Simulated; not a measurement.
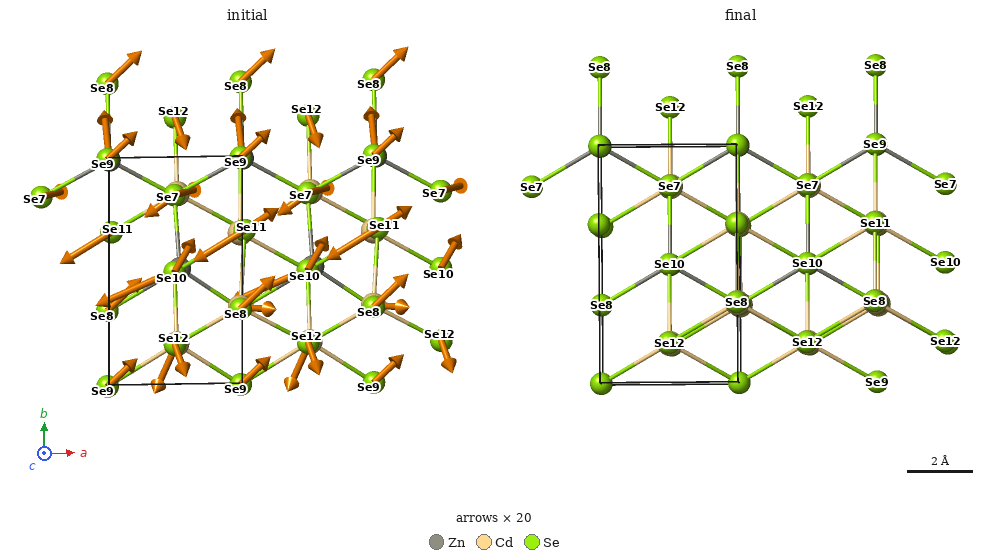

The structure of a crystal of ZnCd2Se3 (a generated structure, set up in P1) (coarse preliminary run) before (left) and after (right) a relaxation, at one scale. The orange arrows give the displacements (the part carried along by the change of the cell is left out), magnified 20 times.

The picture is a ball-and-stick view of the cell of the calculation, repeated 2 × 1 × 1 with one cell outlined, seen along the c axis.

The calculation used an electronic-structure code, DFT PBE, scalar-relativistic, plane waves, PAW.

Input file:
```yaml
crystal:
  lattice:
    - [2.0411190526, -3.5960339558, -0.0388943867]
    - [-6.0797666099, -3.5708669413, 0.0601176771]
    - [0.1221259358, -0.0402819665, -10.3085543779]
  atoms:
    - { symbol: Zn, position: [0.0022720838, -0.0101396153, 0.3393491686] }
    - { symbol: Zn, position: [0.531146046, 0.5083237963, 0.3315576839] }
    - { symbol: Cd, position: [0.5120387199, 0.8379054061, 0.0088840433] }
    - { symbol: Cd, position: [-0.0137809271, 0.3334263474, 0.0027936518] }
    - { symbol: Cd, position: [-0.014674198, 0.6613270175, 0.6629704121] }
    - { symbol: Cd, position: [0.5085402544, 0.1771167693, 0.6529144125] }
    - { symbol: Se, position: [0.4909699072, 0.8319837611, 0.2711677618] }
    - { symbol: Se, position: [-0.0124158219, 0.3265225364, 0.2627216424] }
    - { symbol: Se, position: [-0.0106940541, -0.0058565198, 0.5697777503] }
    - { symbol: Se, position: [0.4922796371, 0.492906015, 0.5721095123] }
    - { symbol: Se, position: [0.0188427262, 0.67306772, 0.9143003184] }
    - { symbol: Se, position: [0.4954756265, 0.173416766, 0.9114516425] }
basis:
  ecutwfc: 420
kpoints:
  mp_grid: { grid: [4, 2, 2] }
hamiltonian:
  xc: pbe
scf:
  occupations: { method: gaussian, width: 0.1 }
  lower_state_search: "off"
output:
  forces: true
  stress: true
  eigenvalues: true
relax:
  adjacent_minimum: "off"
  f_tol: 0.025
  max_steps: 60
  cell: { stress_tol: 0.25 }
```

Launched with:
```bash
dft run input.yaml --threads 4 --pin off --max-ram 8192MiB --backend cpu --events-out ev --progress --plain --runs-dir out
```

**Summarise the run.**

Over 4 accepted moves (5 points after the start) the energy falls by 78.7 meV per atom. The largest force component goes from 1.2 to 0.017 eV/Å. The pressure goes from 6.64 to 0.01 GPa. At 1 point the geometry stayed and the basis and grid were re-selected for the new cell (energy shift of 0.6 meV per atom at most each time). The atom that moves furthest relative to the cell is Zn2 (0.14 Å roughly along [−3 −1 0]). Largest moves by element: Zn 0.14 Å, Cd 0.12 Å, Se 0.10 Å. The drawn cell changes as follows: a 4.135 → 4.282 Å (+3.6 %), b 7.051 → 7.380 Å (+4.7 %), c 10.309 → 10.492 Å (+1.8 %), α 91.0° → 90.2°, β 88.9° → 89.9°, γ 89.2° → 90.1°; the volume changes by +10.4 %. Some distances before and after: Cd6–Se10 2.391 → 2.649 Å, Zn2–Se8 2.357 → 2.573 Å, Zn1–Se7 2.382 → 2.573 Å, Zn2–Se7 2.380 → 2.563 Å. Bond angles that change, for instance: Se7–Zn2–Se8 119.2° → 112.4°, Se8–Zn2–Se10 101.2° → 106.1°, Zn1–Se7–Zn2 107.3° → 112.3°. Within 0.06 Å the space group is P1 at the start and P3m1 at the end; at a tighter tolerance it can be lower.

The PBE cell relaxation behind this (12 atoms in its input) took 61 s on 4 threads of Arm Neoverse V2, with a peak memory of 1.2 GiB. The host was shared, and the program was a development build.
